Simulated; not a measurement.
## AlNH3Cl: molecular dynamics (part 1 of 4)

System: AlNH3Cl.
Method: RKS LDA/def2-SVP.

It belongs to a series of runs on one base structure; here: dynamics from the highest image of the converged band. Figures and captions count atoms from 1; the log counts them from 0 in places.

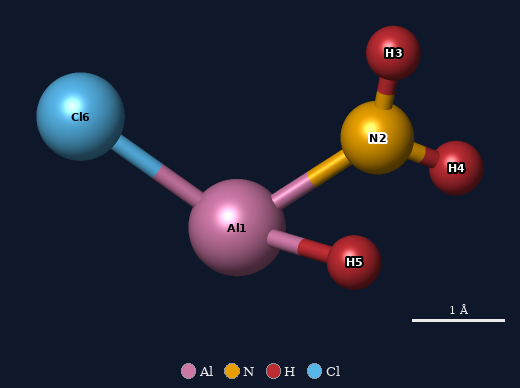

*The input geometry (ball-and-stick view, seen on its broad side; atoms are numbered from 1 in the order of the input). Sticks mark near contacts.*

**Input file**
```yaml
crystal:
  periodic: [false, false, false]
  atoms:
    - { symbol: Al, position_ang: [0.426338, 0.539791, -0.242342] }
    - { symbol: "N", position_ang: [0.989591, -0.025663, 1.462228] }
    - { symbol: H, position_ang: [0.576737, -0.614792, 2.215187] }
    - { symbol: H, position_ang: [1.79056, 0.505755, 1.842108] }
    - { symbol: H, position_ang: [1.780917, -0.407184, 0.213701] }
    - { symbol: Cl, position_ang: [-1.609241, 0.002094, -0.519483] }
basis:
  gaussian: { orbitals: def2-SVP }
hamiltonian:
  xc: lda
md:
  timestep: 0.5
  n_steps: 200
  ensemble: nve
  temperature: 300.0
  initial_velocities: maxwell_boltzmann
  seed: 7439
```

Run as:
```bash
dft run input.yaml --threads 1 --pin off --max-ram 2048MiB --backend cpu --events-out ev --progress --plain --runs-dir out
```

**Log**
```
Engine: dft, aarch64-unknown-linux-gnu
Functional definition: SPW92
  exchange = slater_x
  correlation = pw_c
734 factors; their error is unknown
mean field evaluation 1: about -20558.2871 eV, gradient 6.9e1 eV
mean field evaluation 2: about -20487.2529 eV, gradient 1.5e2 eV
mean field evaluation 4: about -20567.8731 eV, gradient 2.2e1 eV
mean field evaluation 8: about -20569.6154 eV, gradient 2.9e-1 eV
mean field evaluation 16: about -20569.5745 eV, gradient 8.8e-5 eV
mean field -20569.57454650 eV, -755.9179220253 hartree, gradient 3.6e-5 eV, S^2 0.000000; 0 other end points of the search recorded, 0 dependent functions left out
the calculation of the forces begins
reference -20569.57457867 eV, -755.9179232076 hartree; 20, 20 occupied and 45, 45 virtual orbitals, 734 factors
md step     0: t =     0.00 fs  T =   300.0 K  F+E_penalty+E_count = -20569.57454650 eV  E_kin = 0.155112 eV  conserved = -20569.41943450 eV  (28 SCF iters)
these checks for a lower state are left out or cut short: starts, cluster_reference, orbital_swaps, neighbouring_geometries, increment
734 factors; their error is unknown
mean field -20569.57187432 eV, -755.9178238247 hartree, gradient 1.3e-5 eV, S^2 0.000000; 0 other end points of the search recorded, 0 dependent functions left out
the calculation of the forces begins
reference -20569.57190647 eV, -755.9178250060 hartree; 20, 20 occupied and 45, 45 virtual orbitals, 734 factors
md step     1: t =     0.50 fs  T =   294.9 K  F+E_penalty+E_count = -20569.57187432 eV  E_kin = 0.152484 eV  conserved = -20569.41939031 eV  (30 SCF iters)
[... from here on the SCF iterations and repeated set-up lines of each step are left out, up to the last step ...]
md step     2: t =     1.00 fs  T =   280.9 K  F+E_penalty+E_count = -20569.56454056 eV  E_kin = 0.145259 eV  conserved = -20569.41928178 eV  (29 SCF iters)
md step     3: t =     1.50 fs  T =   261.3 K  F+E_penalty+E_count = -20569.55424571 eV  E_kin = 0.135095 eV  conserved = -20569.41915080 eV  (30 SCF iters)
md step     4: t =     2.00 fs  T =   239.9 K  F+E_penalty+E_count = -20569.54306570 eV  E_kin = 0.124029 eV  conserved = -20569.41903620 eV  (29 SCF iters)
md step     5: t =     2.50 fs  T =   220.2 K  F+E_penalty+E_count = -20569.53283155 eV  E_kin = 0.113867 eV  conserved = -20569.41896472 eV  (30 SCF iters)
md step     6: t =     3.00 fs  T =   204.5 K  F+E_penalty+E_count = -20569.52469398 eV  E_kin = 0.105746 eV  conserved = -20569.41894804 eV  (31 SCF iters)
md step     7: t =     3.50 fs  T =   193.3 K  F+E_penalty+E_count = -20569.51893058 eV  E_kin = 0.099948 eV  conserved = -20569.41898251 eV  (31 SCF iters)
md step     8: t =     4.00 fs  T =   185.6 K  F+E_penalty+E_count = -20569.51500462 eV  E_kin = 0.095955 eV  conserved = -20569.41904997 eV  (31 SCF iters)
md step     9: t =     4.50 fs  T =   179.4 K  F+E_penalty+E_count = -20569.51186428 eV  E_kin = 0.092745 eV  conserved = -20569.41911929 eV  (30 SCF iters)
md step    10: t =     5.00 fs  T =   172.7 K  F+E_penalty+E_count = -20569.50844612 eV  E_kin = 0.089294 eV  conserved = -20569.41915214 eV  (30 SCF iters)
md step    11: t =     5.50 fs  T =   164.7 K  F+E_penalty+E_count = -20569.50427790 eV  E_kin = 0.085162 eV  conserved = -20569.41911602 eV  (30 SCF iters)
md step    12: t =     6.00 fs  T =   156.6 K  F+E_penalty+E_count = -20569.49997153 eV  E_kin = 0.080969 eV  conserved = -20569.41900273 eV  (31 SCF iters)
md step    13: t =     6.50 fs  T =   151.8 K  F+E_penalty+E_count = -20569.49732493 eV  E_kin = 0.078482 eV  conserved = -20569.41884274 eV  (29 SCF iters)
md step    14: t =     7.00 fs  T =   155.0 K  F+E_penalty+E_count = -20569.49883160 eV  E_kin = 0.080132 eV  conserved = -20569.41869995 eV  (29 SCF iters)
md step    15: t =     7.50 fs  T =   170.3 K  F+E_penalty+E_count = -20569.50669925 eV  E_kin = 0.088059 eV  conserved = -20569.41864011 eV  (28 SCF iters)
md step    16: t =     8.00 fs  T =   199.5 K  F+E_penalty+E_count = -20569.52186084 eV  E_kin = 0.103171 eV  conserved = -20569.41868944 eV  (27 SCF iters)
md step    17: t =     8.50 fs  T =   241.3 K  F+E_penalty+E_count = -20569.54358765 eV  E_kin = 0.124772 eV  conserved = -20569.41881537 eV  (27 SCF iters)
md step    18: t =     9.00 fs  T =   292.1 K  F+E_penalty+E_count = -20569.56997618 eV  E_kin = 0.151028 eV  conserved = -20569.41894829 eV  (29 SCF iters)
md step    19: t =     9.50 fs  T =   348.1 K  F+E_penalty+E_count = -20569.59900077 eV  E_kin = 0.179977 eV  conserved = -20569.41902375 eV  (28 SCF iters)
md step    20: t =    10.00 fs  T =   407.1 K  F+E_penalty+E_count = -20569.62950593 eV  E_kin = 0.210492 eV  conserved = -20569.41901369 eV  (29 SCF iters)
md step    21: t =    10.50 fs  T =   469.5 K  F+E_penalty+E_count = -20569.66166027 eV  E_kin = 0.242730 eV  conserved = -20569.41893043 eV  (29 SCF iters)
md step    22: t =    11.00 fs  T =   537.6 K  F+E_penalty+E_count = -20569.69679230 eV  E_kin = 0.277982 eV  conserved = -20569.41881075 eV  (29 SCF iters)
md step    23: t =    11.50 fs  T =   615.3 K  F+E_penalty+E_count = -20569.73683344 eV  E_kin = 0.318137 eV  conserved = -20569.41869623 eV  (28 SCF iters)
md step    24: t =    12.00 fs  T =   706.0 K  F+E_penalty+E_count = -20569.78366555 eV  E_kin = 0.365045 eV  conserved = -20569.41862035 eV  (29 SCF iters)
md step    25: t =    12.50 fs  T =   812.3 K  F+E_penalty+E_count = -20569.83858551 eV  E_kin = 0.419983 eV  conserved = -20569.41860280 eV  (28 SCF iters)
md step    26: t =    13.00 fs  T =   934.8 K  F+E_penalty+E_count = -20569.90198615 eV  E_kin = 0.483337 eV  conserved = -20569.41864900 eV  (28 SCF iters)
md step    27: t =    13.50 fs  T =  1072.5 K  F+E_penalty+E_count = -20569.97327841 eV  E_kin = 0.554529 eV  conserved = -20569.41874939 eV  (29 SCF iters)
md step    28: t =    14.00 fs  T =  1222.7 K  F+E_penalty+E_count = -20570.05105813 eV  E_kin = 0.632178 eV  conserved = -20569.41888041 eV  (29 SCF iters)
md step    29: t =    14.50 fs  T =  1381.9 K  F+E_penalty+E_count = -20570.13350241 eV  E_kin = 0.714495 eV  conserved = -20569.41900714 eV  (29 SCF iters)
md step    30: t =    15.00 fs  T =  1547.0 K  F+E_penalty+E_count = -20570.21893377 eV  E_kin = 0.799840 eV  conserved = -20569.41909359 eV  (28 SCF iters)
md step    31: t =    15.50 fs  T =  1716.0 K  F+E_penalty+E_count = -20570.30637971 eV  E_kin = 0.887259 eV  conserved = -20569.41912117 eV  (28 SCF iters)
md step    32: t =    16.00 fs  T =  1889.1 K  F+E_penalty+E_count = -20570.39584172 eV  E_kin = 0.976735 eV  conserved = -20569.41910710 eV  (28 SCF iters)
md step    33: t =    16.50 fs  T =  2067.3 K  F+E_penalty+E_count = -20570.48800383 eV  E_kin = 1.068897 eV  conserved = -20569.41910701 eV  (28 SCF iters)
md step    34: t =    17.00 fs  T =  2251.6 K  F+E_penalty+E_count = -20570.58336316 eV  E_kin = 1.164174 eV  conserved = -20569.41918919 eV  (27 SCF iters)
md step    35: t =    17.50 fs  T =  2440.4 K  F+E_penalty+E_count = -20570.68119032 eV  E_kin = 1.261802 eV  conserved = -20569.41938852 eV  (28 SCF iters)
md step    36: t =    18.00 fs  T =  2629.0 K  F+E_penalty+E_count = -20570.77900010 eV  E_kin = 1.359324 eV  conserved = -20569.41967658 eV  (28 SCF iters)
md step    37: t =    18.50 fs  T =  2810.2 K  F+E_penalty+E_count = -20570.87296373 eV  E_kin = 1.452987 eV  conserved = -20569.41997713 eV  (28 SCF iters)
md step    38: t =    19.00 fs  T =  2976.2 K  F+E_penalty+E_count = -20570.95904812 eV  E_kin = 1.538837 eV  conserved = -20569.42021075 eV  (28 SCF iters)
md step    39: t =    19.50 fs  T =  3121.4 K  F+E_penalty+E_count = -20571.03421271 eV  E_kin = 1.613876 eV  conserved = -20569.42033628 eV  (27 SCF iters)
md step    40: t =    20.00 fs  T =  3242.9 K  F+E_penalty+E_count = -20571.09705426 eV  E_kin = 1.676696 eV  conserved = -20569.42035839 eV  (28 SCF iters)
md step    41: t =    20.50 fs  T =  3341.0 K  F+E_penalty+E_count = -20571.14775394 eV  E_kin = 1.727444 eV  conserved = -20569.42031026 eV  (28 SCF iters)
md step    42: t =    21.00 fs  T =  3418.2 K  F+E_penalty+E_count = -20571.18757065 eV  E_kin = 1.767340 eV  conserved = -20569.42023087 eV  (28 SCF iters)
md step    43: t =    21.50 fs  T =  3477.6 K  F+E_penalty+E_count = -20571.21822039 eV  E_kin = 1.798069 eV  conserved = -20569.42015159 eV  (28 SCF iters)
md step    44: t =    22.00 fs  T =  3522.5 K  F+E_penalty+E_count = -20571.24136284 eV  E_kin = 1.821271 eV  conserved = -20569.42009218 eV  (27 SCF iters)
md step    45: t =    22.50 fs  T =  3555.2 K  F+E_penalty+E_count = -20571.25826615 eV  E_kin = 1.838204 eV  conserved = -20569.42006216 eV  (27 SCF iters)
md step    46: t =    23.00 fs  T =  3577.3 K  F+E_penalty+E_count = -20571.26964597 eV  E_kin = 1.849585 eV  conserved = -20569.42006094 eV  (27 SCF iters)
md step    47: t =    23.50 fs  T =  3588.9 K  F+E_penalty+E_count = -20571.27567652 eV  E_kin = 1.855600 eV  conserved = -20569.42007688 eV  (27 SCF iters)
md step    48: t =    24.00 fs  T =  3589.9 K  F+E_penalty+E_count = -20571.27618657 eV  E_kin = 1.856100 eV  conserved = -20569.42008663 eV  (27 SCF iters)
md step    49: t =    24.50 fs  T =  3579.9 K  F+E_penalty+E_count = -20571.27103452 eV  E_kin = 1.850973 eV  conserved = -20569.42006153 eV  (27 SCF iters)
md step    50: t =    25.00 fs  T =  3559.8 K  F+E_penalty+E_count = -20571.26056020 eV  E_kin = 1.840580 eV  conserved = -20569.41998000 eV  (26 SCF iters)
md step    51: t =    25.50 fs  T =  3531.8 K  F+E_penalty+E_count = -20571.24591593 eV  E_kin = 1.826073 eV  conserved = -20569.41984339 eV  (26 SCF iters)
md step    52: t =    26.00 fs  T =  3499.5 K  F+E_penalty+E_count = -20571.22904576 eV  E_kin = 1.809361 eV  conserved = -20569.41968499 eV  (26 SCF iters)
md step    53: t =    26.50 fs  T =  3467.1 K  F+E_penalty+E_count = -20571.21220093 eV  E_kin = 1.792644 eV  conserved = -20569.41955649 eV  (26 SCF iters)
md step    54: t =    27.00 fs  T =  3438.2 K  F+E_penalty+E_count = -20571.19718662 eV  E_kin = 1.777687 eV  conserved = -20569.41949923 eV  (26 SCF iters)
md step    55: t =    27.50 fs  T =  3414.1 K  F+E_penalty+E_count = -20571.18476898 eV  E_kin = 1.765251 eV  conserved = -20569.41951794 eV  (26 SCF iters)
md step    56: t =    28.00 fs  T =  3394.4 K  F+E_penalty+E_count = -20571.17461856 eV  E_kin = 1.755039 eV  conserved = -20569.41957953 eV  (26 SCF iters)
md step    57: t =    28.50 fs  T =  3377.2 K  F+E_penalty+E_count = -20571.16580439 eV  E_kin = 1.746166 eV  conserved = -20569.41963825 eV  (27 SCF iters)
md step    58: t =    29.00 fs  T =  3361.1 K  F+E_penalty+E_count = -20571.15747526 eV  E_kin = 1.737811 eV  conserved = -20569.41966455 eV  (27 SCF iters)
md step    59: t =    29.50 fs  T =  3345.3 K  F+E_penalty+E_count = -20571.14930839 eV  E_kin = 1.729653 eV  conserved = -20569.41965552 eV  (27 SCF iters)
md step    60: t =    30.00 fs  T =  3330.4 K  F+E_penalty+E_count = -20571.14155313 eV  E_kin = 1.721924 eV  conserved = -20569.41962883 eV  (26 SCF iters)
md step    61: t =    30.50 fs  T =  3317.2 K  F+E_penalty+E_count = -20571.13475401 eV  E_kin = 1.715145 eV  conserved = -20569.41960862 eV  (26 SCF iters)
md step    62: t =    31.00 fs  T =  3306.8 K  F+E_penalty+E_count = -20571.12935144 eV  E_kin = 1.709735 eV  conserved = -20569.41961671 eV  (27 SCF iters)
md step    63: t =    31.50 fs  T =  3298.9 K  F+E_penalty+E_count = -20571.12530919 eV  E_kin = 1.705640 eV  conserved = -20569.41966874 eV  (27 SCF iters)
md step    64: t =    32.00 fs  T =  3292.0 K  F+E_penalty+E_count = -20571.12184555 eV  E_kin = 1.702075 eV  conserved = -20569.41977062 eV  (27 SCF iters)
md step    65: t =    32.50 fs  T =  3282.9 K  F+E_penalty+E_count = -20571.11732316 eV  E_kin = 1.697407 eV  conserved = -20569.41991606 eV  (27 SCF iters)
md step    66: t =    33.00 fs  T =  3267.2 K  F+E_penalty+E_count = -20571.10934701 eV  E_kin = 1.689264 eV  conserved = -20569.42008256 eV  (27 SCF iters)
md step    67: t =    33.50 fs  T =  3239.4 K  F+E_penalty+E_count = -20571.09511733 eV  E_kin = 1.674884 eV  conserved = -20569.42023300 eV  (27 SCF iters)
md step    68: t =    34.00 fs  T =  3194.5 K  F+E_penalty+E_count = -20571.07200961 eV  E_kin = 1.651685 eV  conserved = -20569.42032488 eV  (27 SCF iters)
md step    69: t =    34.50 fs  T =  3129.2 K  F+E_penalty+E_count = -20571.03822881 eV  E_kin = 1.617902 eV  conserved = -20569.42032707 eV  (27 SCF iters)
md step    70: t =    35.00 fs  T =  3042.4 K  F+E_penalty+E_count = -20570.99327102 eV  E_kin = 1.573031 eV  conserved = -20569.42023977 eV  (27 SCF iters)
md step    71: t =    35.50 fs  T =  2935.6 K  F+E_penalty+E_count = -20570.93792668 eV  E_kin = 1.517831 eV  conserved = -20569.42009524 eV  (27 SCF iters)
md step    72: t =    36.00 fs  T =  2811.9 K  F+E_penalty+E_count = -20570.87380555 eV  E_kin = 1.453867 eV  conserved = -20569.41993845 eV  (27 SCF iters)
md step    73: t =    36.50 fs  T =  2674.7 K  F+E_penalty+E_count = -20570.80270373 eV  E_kin = 1.382913 eV  conserved = -20569.41979050 eV  (27 SCF iters)
md step    74: t =    37.00 fs  T =  2527.2 K  F+E_penalty+E_count = -20570.72632152 eV  E_kin = 1.306686 eV  conserved = -20569.41963528 eV  (27 SCF iters)
md step    75: t =    37.50 fs  T =  2373.3 K  F+E_penalty+E_count = -20570.64653697 eV  E_kin = 1.227099 eV  conserved = -20569.41943770 eV  (27 SCF iters)
md step    76: t =    38.00 fs  T =  2217.9 K  F+E_penalty+E_count = -20570.56594407 eV  E_kin = 1.146759 eV  conserved = -20569.41918490 eV  (28 SCF iters)
md step    77: t =    38.50 fs  T =  2067.8 K  F+E_penalty+E_count = -20570.48806568 eV  E_kin = 1.069157 eV  conserved = -20569.41890912 eV  (28 SCF iters)
md step    78: t =    39.00 fs  T =  1930.7 K  F+E_penalty+E_count = -20570.41690094 eV  E_kin = 0.998229 eV  conserved = -20569.41867216 eV  (28 SCF iters)
md step    79: t =    39.50 fs  T =  1813.2 K  F+E_penalty+E_count = -20570.35600432 eV  E_kin = 0.937472 eV  conserved = -20569.41853260 eV  (28 SCF iters)
md step    80: t =    40.00 fs  T =  1719.5 K  F+E_penalty+E_count = -20570.30757464 eV  E_kin = 0.889055 eV  conserved = -20569.41851982 eV  (27 SCF iters)
md step    81: t =    40.50 fs  T =  1650.4 K  F+E_penalty+E_count = -20570.27196334 eV  E_kin = 0.853338 eV  conserved = -20569.41862541 eV  (28 SCF iters)
md step    82: t =    41.00 fs  T =  1603.2 K  F+E_penalty+E_count = -20570.24773846 eV  E_kin = 0.828924 eV  conserved = -20569.41881408 eV  (28 SCF iters)
md step    83: t =    41.50 fs  T =  1572.7 K  F+E_penalty+E_count = -20570.23216523 eV  E_kin = 0.813124 eV  conserved = -20569.41904119 eV  (28 SCF iters)
md step    84: t =    42.00 fs  T =  1552.3 K  F+E_penalty+E_count = -20570.22186823 eV  E_kin = 0.802606 eV  conserved = -20569.41926230 eV  (29 SCF iters)
md step    85: t =    42.50 fs  T =  1535.8 K  F+E_penalty+E_count = -20570.21350731 eV  E_kin = 0.794067 eV  conserved = -20569.41943993 eV  (29 SCF iters)
md step    86: t =    43.00 fs  T =  1517.9 K  F+E_penalty+E_count = -20570.20436786 eV  E_kin = 0.784821 eV  conserved = -20569.41954640 eV  (29 SCF iters)
md step    87: t =    43.50 fs  T =  1495.5 K  F+E_penalty+E_count = -20570.19279993 eV  E_kin = 0.773230 eV  conserved = -20569.41957035 eV  (29 SCF iters)
md step    88: t =    44.00 fs  T =  1467.7 K  F+E_penalty+E_count = -20570.17840119 eV  E_kin = 0.758877 eV  conserved = -20569.41952422 eV  (29 SCF iters)
md step    89: t =    44.50 fs  T =  1435.8 K  F+E_penalty+E_count = -20570.16183539 eV  E_kin = 0.742391 eV  conserved = -20569.41944437 eV  (29 SCF iters)
md step    90: t =    45.00 fs  T =  1402.1 K  F+E_penalty+E_count = -20570.14429324 eV  E_kin = 0.724917 eV  conserved = -20569.41937650 eV  (29 SCF iters)
md step    91: t =    45.50 fs  T =  1368.3 K  F+E_penalty+E_count = -20570.12681896 eV  E_kin = 0.707469 eV  conserved = -20569.41935003 eV  (29 SCF iters)
md step    92: t =    46.00 fs  T =  1335.5 K  F+E_penalty+E_count = -20570.10987853 eV  E_kin = 0.690519 eV  conserved = -20569.41935949 eV  (29 SCF iters)
md step    93: t =    46.50 fs  T =  1303.7 K  F+E_penalty+E_count = -20570.09343838 eV  E_kin = 0.674068 eV  conserved = -20569.41937004 eV  (29 SCF iters)
md step    94: t =    47.00 fs  T =  1272.9 K  F+E_penalty+E_count = -20570.07747496 eV  E_kin = 0.658131 eV  conserved = -20569.41934363 eV  (29 SCF iters)
md step    95: t =    47.50 fs  T =  1244.1 K  F+E_penalty+E_count = -20570.06252700 eV  E_kin = 0.643261 eV  conserved = -20569.41926640 eV  (29 SCF iters)
md step    96: t =    48.00 fs  T =  1219.9 K  F+E_penalty+E_count = -20570.04989694 eV  E_kin = 0.630741 eV  conserved = -20569.41915546 eV  (29 SCF iters)
md step    97: t =    48.50 fs  T =  1203.7 K  F+E_penalty+E_count = -20570.04139351 eV  E_kin = 0.622348 eV  conserved = -20569.41904511 eV  (29 SCF iters)
md step    98: t =    49.00 fs  T =  1198.8 K  F+E_penalty+E_count = -20570.03881080 eV  E_kin = 0.619844 eV  conserved = -20569.41896642 eV  (29 SCF iters)
md step    99: t =    49.50 fs  T =  1207.9 K  F+E_penalty+E_count = -20570.04344483 eV  E_kin = 0.624510 eV  conserved = -20569.41893450 eV  (28 SCF iters)
md step   100: t =    50.00 fs  T =  1231.8 K  F+E_penalty+E_count = -20570.05584118 eV  E_kin = 0.636892 eV  conserved = -20569.41894913 eV  (28 SCF iters)
md step   101: t =    50.50 fs  T =  1270.3 K  F+E_penalty+E_count = -20570.07578530 eV  E_kin = 0.656784 eV  conserved = -20569.41900092 eV  (28 SCF iters)
md step   102: t =    51.00 fs  T =  1321.7 K  F+E_penalty+E_count = -20570.10244448 eV  E_kin = 0.683367 eV  conserved = -20569.41907749 eV  (28 SCF iters)
md step   103: t =    51.50 fs  T =  1383.7 K  F+E_penalty+E_count = -20570.13456972 eV  E_kin = 0.715404 eV  conserved = -20569.41916550 eV  (28 SCF iters)
md step   104: t =    52.00 fs  T =  1453.4 K  F+E_penalty+E_count = -20570.17071841 eV  E_kin = 0.751468 eV  conserved = -20569.41925025 eV  (28 SCF iters)
md step   105: t =    52.50 fs  T =  1528.3 K  F+E_penalty+E_count = -20570.20948848 eV  E_kin = 0.790170 eV  conserved = -20569.41931870 eV  (28 SCF iters)
md step   106: t =    53.00 fs  T =  1606.0 K  F+E_penalty+E_count = -20570.24972332 eV  E_kin = 0.830359 eV  conserved = -20569.41936414 eV  (28 SCF iters)
md step   107: t =    53.50 fs  T =  1685.0 K  F+E_penalty+E_count = -20570.29060403 eV  E_kin = 0.871210 eV  conserved = -20569.41939371 eV  (28 SCF iters)
md step   108: t =    54.00 fs  T =  1764.1 K  F+E_penalty+E_count = -20570.33153172 eV  E_kin = 0.912104 eV  conserved = -20569.41942788 eV  (28 SCF iters)
```

Run time: the LDA/def2-SVP dynamics run behind this (6 atoms in its input) took 3 min (wall time) on one thread of Arm Neoverse V1, with a peak memory of 0.1 GiB. The host was shared, and the program was a development build.
